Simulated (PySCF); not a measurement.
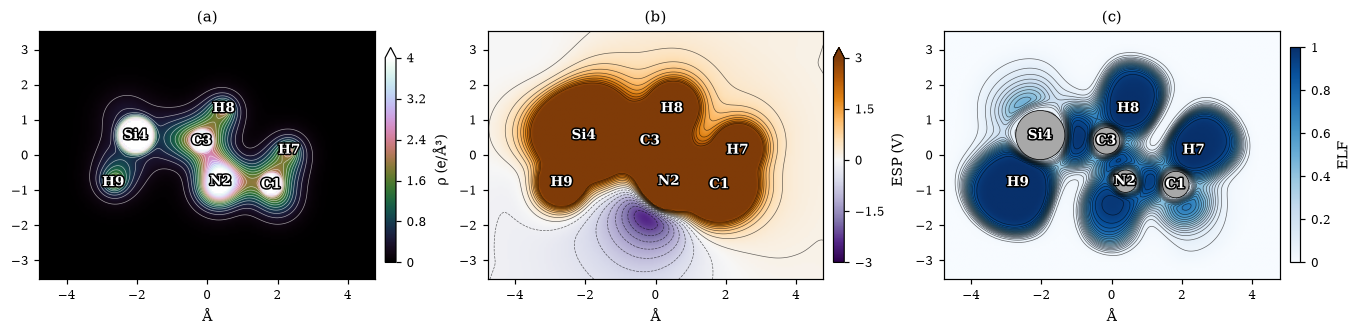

*C2H7NSi (SMILES C/N=C/[SiH3]). (a) total electron density; (b) molecular electrostatic potential; (c) ELF on the plane of atoms N2, C3 and H8. Grey discs cover the atomic cores in the ELF map.*

Geometry: PBE0-D3(BJ)/def2-SVP.

These are results of PBE0/def2-SVPD, SCF density, gas phase in PySCF, not measurements.

```csv
atom,x (Å),y (Å),z (Å)
C,-2.1432,-0.0962,0.1298
N,-0.7818,0.0612,0.5554
C,0.1498,-0.0625,-0.2984
Si,1.9549,0.1408,0.2241
H,-2.7037,0.8239,0.3620
H,-2.6168,-0.8986,0.7183
H,-2.2563,-0.3248,-0.9494
H,-0.0866,-0.2922,-1.3647
H,2.0329,0.4413,1.6804
H,2.7075,-1.1150,-0.0845
H,2.5800,1.2476,-0.5651
```

### What do the fields say about this system?

Atoms in the plane: C, N, Si and H. C–N (1.27 Å): the density is about 2.8 e/Å³ at the midpoint; the ELF peaks at about 0.90 between the atoms; a multiple bond. C–Si (1.89 Å): ρ at the midpoint is about 0.95 e/Å³; the ELF peaks at about 1 between the atoms (a covalent bond). C–H (1.11 Å): the density is about 1.9 e/Å³ at the midpoint; the ELF climbs to about 1 towards the hydrogen, as it does in any bond to H; an ordinary covalent bond to hydrogen. C–N (1.43 Å): the density is about 2 e/Å³ at the midpoint; the ELF peaks at about 0.95 between the atoms (a covalent bond). Si–H (1.49 Å): ρ is about 0.77 e/Å³ halfway; the ELF climbs to about 1 towards the hydrogen. The ELF also peaks beside N2, away from the bonds: lone-pair regions. Outside the dense part of the molecule the potential is most negative (−2.4 V) near N2.

Time and hardware: the TDDFT PBE0/def2-SVPD run behind this (11 atoms in its input) took 35 s of wall time on one thread (processor not recorded).
